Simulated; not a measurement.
# H_i (antibonding, by Se) in CdSe (F-43m), charge −1, part 2 of 2

How does the lattice of CdSe (F-43m) respond to H_i (antibonding, by Se) at charge −1, and which states lie at the filling edge? The model is a cell of 54 host atoms with 1 H put in.

Plane-wave PAW DFT, r2SCAN; relaxation and single points of a defect supercell at fixed charge in a uniform background.

So far: The structure; Relaxing the atoms, r2SCAN.

### Step 2. Relaxing the atoms, r2SCAN (continued)

Level of this step: plane-wave PAW DFT, r2SCAN; relaxation of all atoms of a defect supercell at fixed charge in a uniform background; PAW set soft_1.

Relaxation path:

```csv
step,energy less that of the first step (eV),largest force component (eV/Å)
1,0.0000,0.9727
2,-0.8426,0.6604
3,-0.9897,0.3650
4,-1.0355,0.1355
5,-1.0532,0.1073
6,-1.0592,0.0259
7,-1.0597,0.0100
```

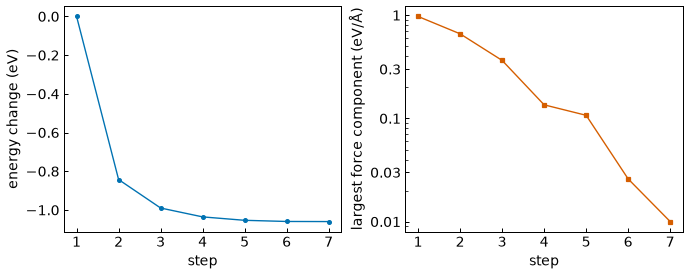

Energy and largest force along the relaxation.

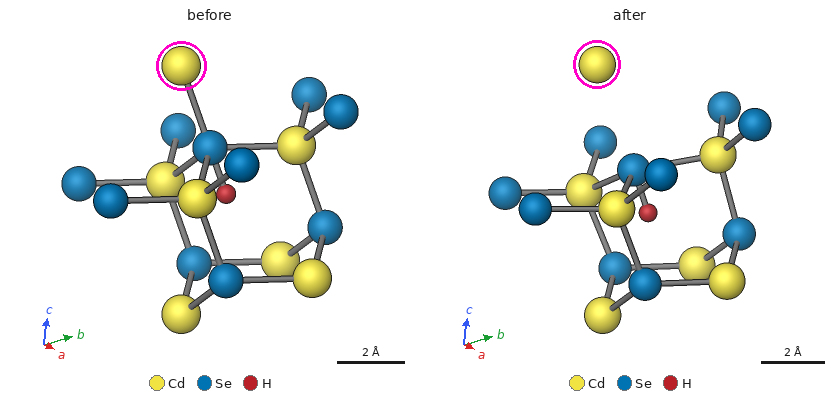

Before and after: the atoms that start within 5 Å of the centre. Cd29, which moves most, is ringed if it is among them. Bonds to atoms that aren't drawn are left out.

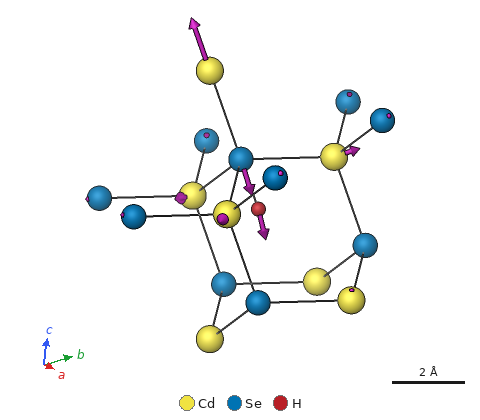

Displacements in the relaxation from the typed sites near the centre, exaggerated, the mean shift taken out; the longest in the cell stands for 0.59 Å.

The atoms that moved most (Å, from the sites as typed, ahead of the random displacement, the mean shift of all atoms taken out):

```csv
atom,dx,dy,dz,length
Cd29,0.339,0.347,-0.334,0.589
Se28,-0.221,-0.218,0.198,0.368
H55,-0.222,-0.195,0.173,0.342
Cd27,-0.099,-0.106,-0.181,0.232
Cd45,-0.084,0.183,0.098,0.224
Cd33,0.166,-0.089,0.095,0.211
Se30,-0.005,-0.005,0.081,0.082
Cd47,-0.016,0.067,0.024,0.073
```

The largest force component ends at 0.0100 eV/Å, within the tolerance of 0.02 eV/Å. The energy fell by 1.06 eV, counted from the randomly displaced start.

Neighbours of H55 at the end:

```csv
atom,distance (Å)
Se28,1.466
Cd27,2.863
Cd45,2.887
Cd33,2.903
Se26,3.023
Se44,3.035
Se32,3.065
Cd43,3.568
Cd31,3.597
Cd49,3.616
```

### Step 3. Single point on the relaxed structure

The relaxed structure is kept and the sampling changed to a 2×2×2 shifted mesh. This run also reports how far each state near the gap is spread.

The sampling is now a 2×2×2 shifted mesh.

The input, qm1.point/input.yaml:

```yaml
crystal:
  checkpoint: "../qm1.relax.run"
  host: checkpoint
total_charge: -1
basis:
  ecutwfc: 500
  xc_grid: 2
hamiltonian:
  xc: r2scan
  pseudopotentials: { kind: paw, paw: { folder: soft_1 } }
kpoints:
  mp_grid: { grid: [2, 2, 2], shift: [0.5, 0.5, 0.5] }
scf:
  occupations: { method: fermi_dirac, width: 0.01 }
  max_iter: 60
output:
  forces: true
  eigenvalues: true
  charged_corrections:
    epsilon: 8.43
    static_epsilon: 12.2
    defect_position: [0.463513, 0.463513, 0.276127]
  eigenstates: { localisation: true }
  populations: true
  band_densities: [{ bands: [v1, v1] }, { bands: [c1, c1] }]
  write_density: true
  write_potential: true
  volumetric_format: npy
checkpoint:
  read: "../qm1.relax.run"
  write: "../qm1.point.run"
  compress: false
  write_wavefunctions: false
  write_every: 100000
```

Command:

```console
$ dft run input.yaml --threads 32 --pin off --max-ram 56524MiB --backend cuda --events-out ev --progress --plain --runs-dir out --max-vram 78GiB
```

Numbers of over 12 decimals in the logs are rounded to 6 here.

The log of the run:

```text
crystal.checkpoint: the structure is that of <dir>, a `relax` run, at its step 7: its result, under r2scan at a charge of -1 e; 55 atoms read, 0 with a starting moment; crystal.structure_sha256 for th [...]
[...]
Crystal: 55 atoms, lattice volume = 1558.092 Å³
Basis set: ecut = 500 eV, 39597 PW (Γ), exchange–correlation on 192×192×192 points (8 copies of the dense FFT grid, shifted against one another)
Bands: 585, of which v1, the nominal top of the filled ones, is band 487 counted from 1 (486 counted from 0)
[...]
SCF iter   2: F=—  HF=-371198.554324 eV  |F-HF|=—  |Δ(HF+E_count)|=   1.14e-3  Δρ=5.33e-4  dr2=8.94e-3  dr2_τ=1.40e-4  ethr=4.68e-6  ⟨swp⟩=2.5  Hψ=3024  notcnv=0
[...]
SCF iter   5: F=—  HF=-371198.564613 eV  |F-HF|=—  |Δ(HF+E_count)|=   2.03e-2  Δρ=1.62e-5  dr2=8.49e-6  dr2_τ=3.12e-7  ethr=1.16e-8  ⟨swp⟩=2.8  Hψ=3410  notcnv=0
SCF iter   6: F=—  HF=-371198.564616 eV  |F-HF|=—  |Δ(HF+E_count)|=   3.16e-6  Δρ=6.02e-6  dr2=6.74e-7  dr2_τ=2.31e-8  ethr=8.72e-10  ⟨swp⟩=2.0  Hψ=4180  notcnv=0
[...]
SCF 1 converged in 8 iterations: F = -371198.564616 eV  dr2 = 8.94e-9
[...]
SCF converged after 8 iterations
[...]
--- Löwdin populations: 55 sites ---
[...]
spilling = 0.004993 (of n_electrons = 974.000000)
--- Band densities, each state counted as filled ---
[...]
```

It took 8 s on 1 × NVIDIA GB200 with 32 threads of Arm Neoverse V2, shared host; peak memory 3.9 GiB.

Under r2SCAN at a 2×2×2 shifted mesh the largest force component on this structure is 0.09 eV/Å.

From eigenstates.tsv, first k-point; energies on the run's zero. The participation number counts the atoms that a state is spread over, of 55; bands count from 0.

```csv
spin,band,energy (eV),occupation,participation,largest share on,share
both,481,6.105,2.00,34.4,Se48,0.05
both,482,6.253,2.00,36.9,Se54,0.05
both,483,6.258,2.00,38.7,Se2,0.04
both,484,6.575,2.00,34.5,Se38,0.04
both,485,6.596,2.00,36.8,Se50,0.04
both,486,8.213,2.00,53.8,Cd29,0.02
both,487,9.300,0.00,38.4,Cd29,0.08
both,488,9.430,0.00,34.7,Cd29,0.09
both,489,9.565,0.00,37.8,Cd45,0.06
both,490,9.713,0.00,39.6,Cd29,0.05
both,491,9.754,0.00,41.5,Cd17,0.04
```

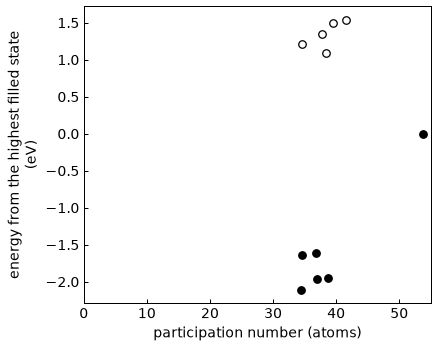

States next to the filling edge at the first k-point: energy against spread. Filled marks are occupied, open marks empty.

Under r2SCAN at the first k-point of a 2×2×2 shifted mesh, the highest filled state is spread over 54 of 55 atoms, and the lowest empty one, 1.09 eV above it, is spread over 38 of 55 atoms.

### Step 4. Outcome

```
charge                                                                 : −1
total moment                                                           : none, the run has no spin polarisation
energy gained in the first finished relaxation of this state as set up : 1.06 eV, from the start as set up
largest displacement from the places given at the start                : 0.59 Å
neighbours of H55                                                      : Se 1.47, Cd 2.86, Cd 2.89, Cd 2.90, Se 3.02, Se 3.03, Se 3.06 Å
highest filled state at the first k-point                              : spread over 54 of 55 atoms
lowest empty state at the first k-point                                : 1.09 eV above it, spread over 38 of 55 atoms
```

At charge −1 the cell relaxes by 1.06 eV from its start (a figure that depends in part on that start) in its first finished relaxation; after the last one (r2SCAN) atoms stand up to 0.59 Å from the places given at the start; at the first k-point the highest filled state is spread over 54 of 55 atoms and the lowest empty one lies 1.09 eV above it. The energy fell by 1.060 eV from the randomly displaced start; against the sites as typed, Cd29 ends farthest off, by 0.59 Å, once the mean shift is taken out. Limits: r2SCAN makes the gap too small and tends to spread out bound carriers; spin–orbit coupling, which can matter with heavy atoms, is left out.

[Logs are printed without paths, hosts, clocks, repeated set-up lines and the standing remarks that a program may print on its own settings, such as how far it seeks lower states.]

[Hosts, paths, dates, database ids (printed as entryN), source tags and the programs' standing remarks are cut or masked in the printed files.]

[A defect's name tells the site on which it was built; relaxed atoms can leave that site.]

[For some hosts the program warned that the k-mesh of the response run may be too coarse for force constants and the static dielectric constant; such warnings are not shown here.]
